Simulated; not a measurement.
# Scatterers in a linear Cu chain, part 2 of 6

Aim: how strongly do single defects scatter electrons in this chain?

DFT LDA, plane waves, PAW; relaxation of a chain's period (the session's first sound run).

So far. Step 2 (Relaxation of atoms and period): The cell's length comes to 2.215 Å with no moment.

## 3. The perfect wire

This step: DFT LDA, plane waves, PAW; channels and complex bands of a perfect chain.

At the relaxed period the Bloch states of the perfect chain are found at each energy: those that move forward count the open channels, and those that decay describe how a disturbance dies away inside the wire itself. An energy step of 0.035 eV is under the 0.039 eV that the program asks for its thermal average at 300 K.

input.yaml

```yaml
crystal:
  lattice:
    - [7.5, 0.0, 0.0]
    - [0.0, 7.5, 0.0]
    - [0.0, 0.0, 2.2148083917]
  atoms:
    - { symbol: Cu, position: [0.5, 0.5, 0.0] }
kpoints:
  mp_grid: { grid: [1, 1, 37] }
scf:
  occupations: { method: fermi_dirac, width: 0.05 }
hamiltonian:
  xc: lda
output:
  transmission:
    e_range: [-2, 2]
    de: 0.035
    kmesh: [1, 1]
    reduced_basis: true
    leads: [[0, 0]]
```

The run is started by

```console
$ dft run input.yaml --threads 4 --pin off --max-ram 8192MiB --backend cpu --events-out ev --progress --plain --runs-dir out
```

Numbers of over 12 decimals in the logs are rounded to 6 here.

Output:

```text
[...]
Crystal: 1 atoms, lattice volume = 124.583 Å³
Basis set: ecut = 420 eV, 2463 PW (Γ)
Bands: 14, of which v1, the nominal top of the filled ones, is band 10 counted from 1 (9 counted from 0)
Symmetry: 16 space group operations
[...]
k-points: 19 of 37
[...]
SCF iter   1: F=—  HF=-6553.120116 eV  |F-HF|=—  |Δ(HF+E_count)|=         —  Δρ=5.96e-3  dr2=1.94e-2  ethr=1.77e-3  ⟨swp⟩=5.3  Hψ=1531  notcnv=0
[...]
SCF iter   7: F=-6553.120402 eV  HF=-6553.120402 eV  |F-HF|=1.80e-8  |Δ(HF+E_count)|=   9.64e-8  Δρ=6.01e-6  dr2=2.95e-8  ethr=5.26e-10  ⟨swp⟩=2.5  Hψ=748  notcnv=0
SCF 1 converged in 7 iterations: F = -6553.120402 eV  dr2 = 2.95e-8
[...]
transmission: 3 of 18 steps passed
transmission: 6 of 18 steps passed
[...]
transmission: 18 of 18 steps passed
SCF converged after 7 iterations
Free energy (F): -6553.120402 eV
[...]
Internal energy: -6553.104899 eV  (E = F + TS)
E sigma→0 (E₀):  -6553.112650 eV
Entropy (-TS):   -0.015503 eV (-15.503 meV/atom)
Fermi energy:    -3.533698 eV
[...]
--- Band table (eV; the first three rows and the last of 19) ---
  k-point 0: bands = [... 6 lower, -4.5334, -4.5309, -3.6035, -3.6035, -0.4683, -0.4683, 1.4891, 2.7498]
  k-point 1: bands = [... 6 lower, -4.5301, -4.5277, -3.6268, -3.6268, -0.4327, -0.4327, 1.5105, 2.7715]
  k-point 2: bands = [... 6 lower, -4.5204, -4.5180, -3.6938, -3.6938, -0.3283, -0.3283, 1.5747, 2.8367]
  k-point 18: bands = [... 6 lower, -4.0815, -4.0810, -3.6692, 0.7344, 4.0894, 6.8711, 6.8711, 8.5889]
--- Transmission ---
  basis      : 497 plane waves across, 3 finite elements along
  points     : 1, standing for a mesh of 1 x 1
  filling    : by the input's occupations and mesh, since the crystals that have channels conduct as metals do. If one of these is a semiconductor, that mesh has misplaced its level
  energies   : 115 from -2.000000 to 1.990000 eV about the Fermi level, 0.035000 eV apart; the leads are filled to 0.000000 eV, and channels, transmission and decay are at -0.005000 eV
  crystal 0  : Cu1, at the sites [0, 0], period 2.2148 Å: whole cells are its period
    offset         : up to 0.0000 Å between an atom of the period and one for which it stands
    filled         : 42.5 meV over the level at which it is neutral
    channels       : 1.000000e0 a spin
    conductance    : 1.5593e14 S/m² at 300 K; may be off by some 0.0 % by where its bands' edges are placed, 36.7 % from the distance to neutral
```

Elapsed: 6.7 s, on 4 threads of Intel Xeon Platinum 8259CL at 2.50GHz (Skylake/Cascade Lake), shared host; peak memory 0.49 GiB.

This step gave:

* energy at zero smearing: -6553.1127 eV
* channels at the energy nearest the Fermi level, one spin: 1
* conductance of the lead as this run defines it: 1.132 G₀
* band gap: 0 eV

The open channels of the lead, one spin by energy, zero at the Fermi level:

| energy (eV) | open channels of the lead, one spin |
| --- | --- |
| -2.000 | 3 |
| -1.510 | 3 |
| -0.985 | 6 |
| -0.495 | 4 |
| -0.005 | 1 |
| 0.485 | 1 |
| 1.010 | 1 |
| 1.500 | 1 |

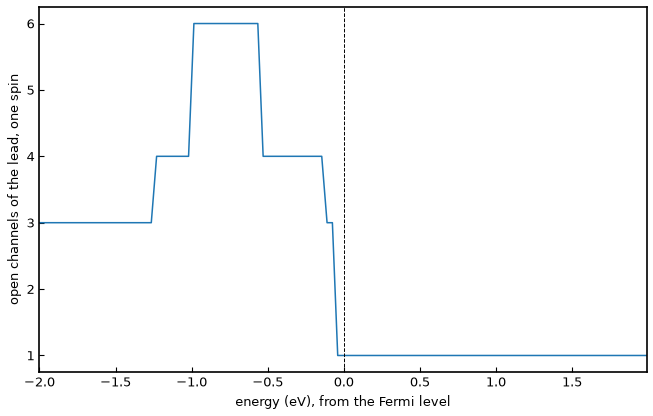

Open channels of the lead, one spin against energy.

The slowest values at each energy, most degenerate partners merged, listed up to 1.5 1/Å. Table of Im kz of the slowest decaying states by energy, zero at the Fermi level:

| energy (eV) | decay 1 (Å⁻¹) | decay 2 (Å⁻¹) | decay 3 (Å⁻¹) | decay 4 (Å⁻¹) |
| --- | --- | --- | --- | --- |
| -2.0000 | 0.610 | 1.06 | 1.07 | 1.37 |
| -1.7550 | 0.507 | 0.962 | 0.969 | 1.35 |
| -1.5100 | 0.369 | 0.830 | 0.835 | 1.32 |
| -1.2650 | 0.108 | 0.634 | 0.639 | 1.30 |
| -0.9850 | 1.28 | 1.29 | 1.44 | - |
| -0.7400 | 1.26 | 1.27 | 1.42 | - |
| -0.4950 | 0.301 | 0.302 | 1.24 | 1.24 |
| -0.2500 | 0.671 | 0.672 | 1.21 | 1.22 |
| -0.0050 | 0.125 | 0.226 | 0.859 | 0.859 |
| 0.2400 | 0.258 | 0.385 | 0.990 | 0.990 |
| 0.4850 | 0.325 | 0.491 | 1.09 | 1.09 |
| 0.7650 | 0.370 | 0.584 | 1.09 | 1.15 |
| 1.0100 | 0.391 | 0.650 | 1.06 | 1.13 |
| 1.2550 | 0.401 | 0.707 | 1.02 | 1.12 |
| 1.5000 | 0.399 | 0.756 | 0.989 | 1.11 |
| 1.7450 | 0.388 | 0.799 | 0.954 | 1.09 |

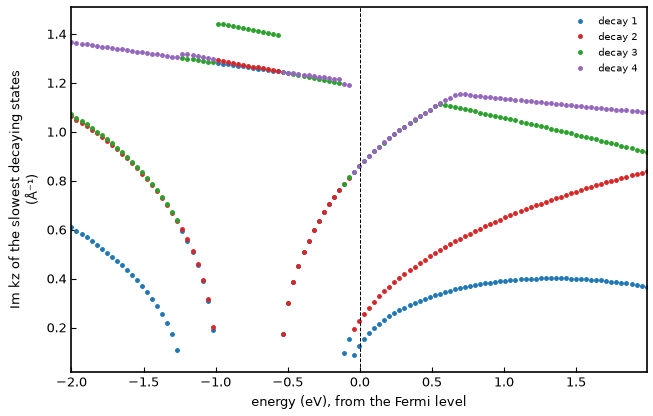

Im kz of the slowest decaying states, plotted against energy.

By hand: the program gives 1.5593 × 10^14 S/m² over the cell's cross-section of 56.25 Å² = 5.625 × 10^-19 m², so one cell conducts 8.771 × 10^-5 S. Divided by G0 = 2e²/h = 7.748 × 10^-5 S this is 1.13 G0, a resistance of 11.4 kΩ.

At the computed energy nearest the Fermi level there are 1 channel a spin, and the thermal average gives 1.13 G₀.

## 4. Relaxation of the scattering region, k-mesh 1×1×2, defect C set into the chain

This step: DFT LDA, plane waves, PAW; relaxation of a junction in a chain, ends held.

System of this step: linear Cu chain, C set into the chain. The cell holds 14 atoms: 13 Cu and 1 C. Its edges and angles: a = 7.500 Å, b = 7.500 Å, c = 30.289 Å, α = 90.0°, β = 90.0°, γ = 90.0°. Regions: held atoms, 7 atoms (7 Cu); free atoms, 7 atoms (6 Cu and 1 C). Vacuum lies along a and b. The structure's axis is c.

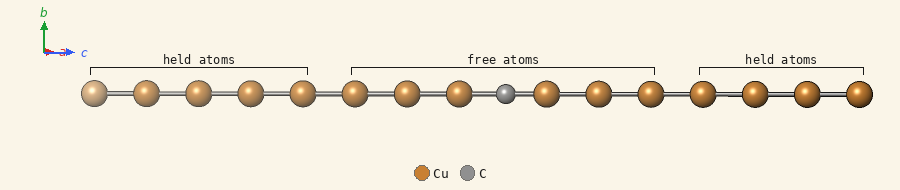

The cell of this step (copper orange, carbon grey). Some periodic images of atoms are drawn too.

7 atoms at the defect are free to relax, while 7 stay where the perfect chain has them, so that the ends still repeat as a lead.

input.yaml

```yaml
crystal:
  lattice:
    - [7.5, 0.0, 0.0]
    - [0.0, 7.5, 0.0]
    - [0.0, 0.0, 30.2893090925]
  atoms:
    - { symbol: Cu, position: [0.5, 0.5, 0.0] }
    - { symbol: Cu, position: [0.5, 0.5, 0.073121786] }
    - { symbol: Cu, position: [0.5, 0.5, 0.146243573] }
    - { symbol: Cu, position: [0.5, 0.5, 0.219365359] }
    - { symbol: Cu, position: [0.5, 0.5, 0.292487146] }
    - { symbol: Cu, position: [0.5, 0.5, 0.365608932] }
    - { symbol: Cu, position: [0.5, 0.5, 0.438730719] }
    - { symbol: Cu, position: [0.5, 0.5, 0.561269281] }
    - { symbol: Cu, position: [0.5, 0.5, 0.634391068] }
    - { symbol: Cu, position: [0.5, 0.5, 0.707512854] }
    - { symbol: Cu, position: [0.5, 0.5, 0.780634641] }
    - { symbol: Cu, position: [0.5, 0.5, 0.853756427] }
    - { symbol: Cu, position: [0.5, 0.5, 0.926878214] }
    - { symbol: C, position: [0.5, 0.5, 0.503968258] }
kpoints:
  mp_grid: { grid: [1, 1, 2] }
scf:
  occupations: { method: fermi_dirac, width: 0.05 }
hamiltonian:
  xc: lda
relax:
  constraints: [{ sites: [0, 1, 2, 3, 10, 11, 12] }]
  f_tol: 0.03
  max_steps: 40
```

Output:

```text
[...]
Crystal: 14 atoms, lattice volume = 1703.774 Å³
Basis set: ecut = 420 eV, 33365 PW (Γ)
Bands: 151, of which v1, the nominal top of the filled ones, is band 126 counted from 1 (125 counted from 0)
Symmetry: 8 space group operations
[...]
k-points: 2
[...]
SCF iter   1: F=—  HF=-85429.629779 eV  |F-HF|=—  |Δ(HF+E_count)|=         —  Δρ=8.90e-3  dr2=5.20e0  ethr=1.77e-3  ⟨swp⟩=7.5  Hψ=1290  notcnv=0  defer=2
[...]
SCF iter  13: F=-85429.333750 eV  HF=-85429.333756 eV  |F-HF|=6.25e-6  |Δ(HF+E_count)|=   3.18e-6  Δρ=2.80e-5  dr2=1.55e-5  ethr=8.96e-9  ⟨swp⟩=3.0  Hψ=967  notcnv=0
SCF 1 converged in 13 iterations: F = -85429.333750 eV  dr2 = 1.55e-5
[...]
relax step   1: F+E_penalty+E_count = -85429.33374964 eV  Δ(F+E_penalty+E_count) = +0.000e0 eV  max|allowed force component| = 2.701e0 eV/Å  Δτ_max = 0.0000 Å  (13 SCF iters, dr2 threshold 2.25e-5 eV, accepted)
[...]
SCF iter  10: F=-85429.603963 eV  HF=-85429.604011 eV  |F-HF|=4.79e-5  |Δ(HF+E_count)|=   3.99e-5  Δρ=5.27e-5  dr2=6.33e-5  ethr=3.98e-8  ⟨swp⟩=2.0  Hψ=795  notcnv=0
SCF 2 converged in 10 iterations: F = -85429.603963 eV  dr2 = 6.33e-5
relax step   2: F+E_penalty+E_count = -85429.60396262 eV  Δ(F+E_penalty+E_count) = -2.702e-1 eV  max|allowed force component| = 1.926e0 eV/Å  Δτ_max = 0.0564 Å  (10 SCF iters, dr2 threshold 1.00e-4 eV, accepted)
SCF iter   1: F=—  HF=-85429.819624 eV  |F-HF|=—  |Δ(HF+E_count)|=         —  Δρ=6.32e-3  dr2=6.53e-1  ethr=2.49e-3  ⟨swp⟩=3.5  Hψ=628  notcnv=0  defer=27
[...]
SCF iter  11: F=-85429.746909 eV  HF=-85429.746910 eV  |F-HF|=1.53e-6  |Δ(HF+E_count)|=   6.86e-6  Δρ=3.17e-5  dr2=2.08e-5  ethr=3.98e-8  ⟨swp⟩=2.0  Hψ=861  notcnv=0
SCF 3 converged in 11 iterations: F = -85429.746909 eV  dr2 = 2.08e-5
relax step   3: F+E_penalty+E_count = -85429.74690884 eV  Δ(F+E_penalty+E_count) = -1.429e-1 eV  max|allowed force component| = 4.381e-2 eV/Å  Δτ_max = 0.0651 Å  (11 SCF iters, dr2 threshold 1.00e-4 eV, accepted)
[...]
relax step   4: F+E_penalty+E_count = -85429.74692659 eV  Δ(F+E_penalty+E_count) = -1.774e-5 eV  max|allowed force component| = 3.915e-2 eV/Å  Δτ_max = 0.0000 Å  (7 SCF iters, accepted)
SCF iter   1: F=—  HF=-85429.747480 eV  |F-HF|=—  |Δ(HF+E_count)|=         —  Δρ=1.19e-4  dr2=2.74e-4  ethr=1.63e-6  ⟨swp⟩=2.0  Hψ=525  notcnv=0  defer=28
[...]
SCF iter   9: F=-85429.746989 eV  HF=-85429.746989 eV  |F-HF|=3.90e-8  |Δ(HF+E_count)|=   8.51e-8  Δρ=1.63e-6  dr2=7.73e-8  ethr=3.98e-11  ⟨swp⟩=4.0  Hψ=839  notcnv=0
SCF 5 converged in 9 iterations: F = -85429.746989 eV  dr2 = 7.73e-8
relax step   5: F+E_penalty+E_count = -85429.74698919 eV  Δ(F+E_penalty+E_count) = -6.261e-5 eV  max|allowed force component| = 5.204e-4 eV/Å  Δτ_max = 0.0023 Å  (9 SCF iters, accepted)
SCF converged after 9 iterations
Free energy (F): -85429.746989 eV
[...]
Internal energy: -85429.576044 eV  (E = F + TS)
E sigma→0 (E₀):  -85429.661517 eV
Entropy (-TS):   -0.170945 eV (-12.210 meV/atom)
Fermi energy:    -3.457377 eV
[...]
--- Forces (eV/Å), atoms counted from 1 ---
  atom   1  Cu    -0.00000000     0.00000000    -0.00000092
  atom   2  Cu    -0.00000000     0.00000000     0.01130997
  atom   3  Cu    -0.00000000     0.00000000    -0.03502852
  atom   4  Cu    -0.00000000     0.00000000     0.28287753
  atom   5  Cu    -0.00000000     0.00000000    -0.00000861
  atom   6  Cu    -0.00000000     0.00000000     0.00015359
  atom   7  Cu    -0.00000000     0.00000000     0.00005517
  atom   8  Cu     0.00000000     0.00000000    -0.00013283
  atom   9  Cu     0.00000000     0.00000000    -0.00052043
  atom  10  Cu     0.00000000     0.00000000     0.00010593
  atom  11  Cu     0.00000000     0.00000000    -0.28256646
  atom  12  Cu     0.00000000     0.00000000     0.03503789
  atom  13  Cu     0.00000000     0.00000000    -0.01131185
  atom  14  C     -0.00000000     0.00000000     0.00009728
  max |Σ_I F_I| component: 6.77e-5 eV/Å
--- Relaxed structure (5 steps of the walk, 5 accepted, 0 SCFs on fresh bases) ---
  F+E_penalty+E_count = -85429.74698919 eV   max|allowed force component| = 5.204e-4 eV/Å
  atoms:
    - { symbol: Cu, position: [0.5, 0.5, 0.0] }
    - { symbol: Cu, position: [0.5, 0.5, 0.073122] }
    - { symbol: Cu, position: [0.5, 0.5, 0.146244] }
    - { symbol: Cu, position: [0.5, 0.5, 0.219365] }
    - { symbol: Cu, position: [0.5, 0.5, 0.293695] }
    - { symbol: Cu, position: [0.5, 0.5, 0.368578] }
    - { symbol: Cu, position: [0.5, 0.5, 0.442681] }
    - { symbol: Cu, position: [0.5, 0.5, 0.557324] }
    - { symbol: Cu, position: [0.5, 0.5, 0.631426] }
    - { symbol: Cu, position: [0.5, 0.5, 0.706307] }
    - { symbol: Cu, position: [0.5, 0.5, 0.780635] }
    - { symbol: Cu, position: [0.5, 0.5, 0.853756] }
    - { symbol: Cu, position: [0.5, 0.5, 0.926878] }
    - { symbol: C, position: [0.5, 0.5, 0.500002] }
```

It took 35 s on 4 threads; peak memory 2.4 GiB.

The steps of the relaxation:

| step | energy less that of the first step (eV) | largest force component (eV/Å) |
| --- | --- | --- |
| 1 | 0.0000 | 2.7012 |
| 2 | -0.2702 | 1.9258 |
| 3 | -0.4132 | 0.0438 |
| 4 | -0.4132 | 0.0392 |
| 5 | -0.4132 | 0.0005 |

The run keeps the 8 symmetry operations that it works with, so distortions that break them were not tested.

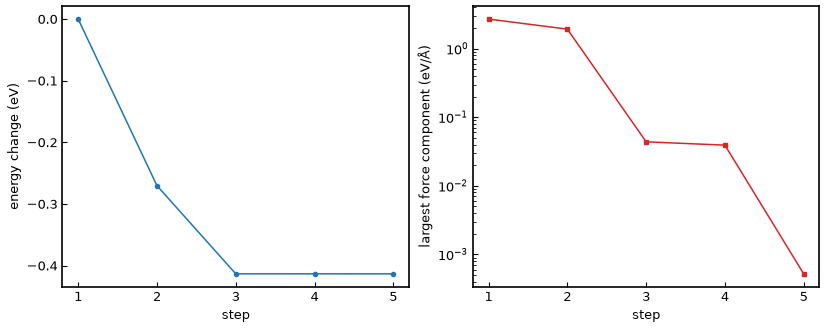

Energy and largest force along the relaxation.

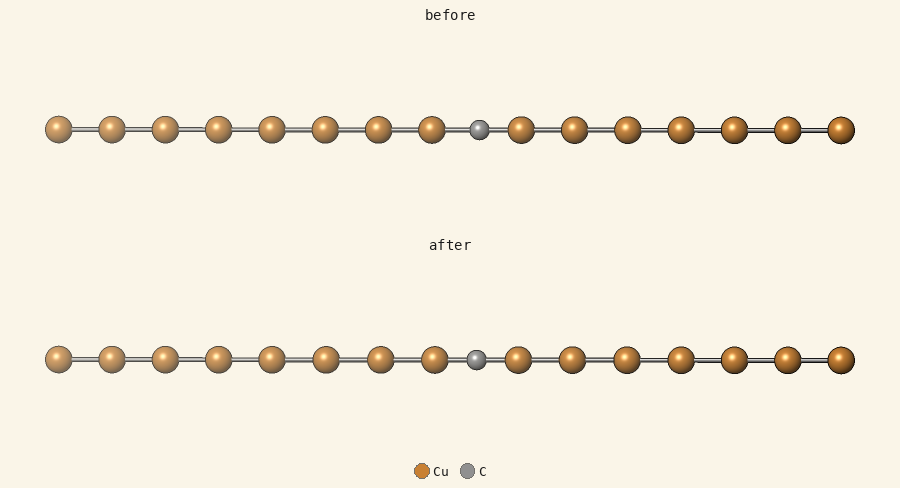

Before and after, at one scale.

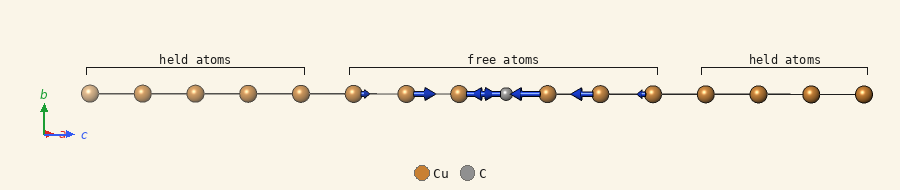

Displacements in the relaxation, exaggerated; the longest in the cell stands for 0.12 Å. Some periodic images of atoms are drawn too.

The atoms that moved most (Å):

| atom | dx | dy | dz | length |
| --- | --- | --- | --- | --- |
| C14 | 0.000 | 0.000 | -0.120 | 0.120 |
| Cu7 | 0.000 | 0.000 | 0.120 | 0.120 |
| Cu8 | 0.000 | 0.000 | -0.120 | 0.120 |
| Cu6 | 0.000 | 0.000 | 0.090 | 0.090 |
| Cu9 | 0.000 | 0.000 | -0.090 | 0.090 |
| Cu5 | 0.000 | 0.000 | 0.037 | 0.037 |
| Cu10 | 0.000 | 0.000 | -0.037 | 0.037 |

This step gave:

- energy at zero smearing: -85429.6615 eV

The largest force component on a free atom ends at 0.001 eV/Å, under the limit of 0.03. C ends nearest to Cu at 1.74 Å and Cu at 1.74 Å.

(Continued in part 3 of 6.)

[Logs are printed without paths, hosts, clocks, repeated set-up lines and the standing remarks that a program may print on its own settings, such as how far it seeks lower states.]

[Hosts, paths, dates, database ids (printed as entryN), source tags and the programs' standing remarks are cut or masked in the printed files.]
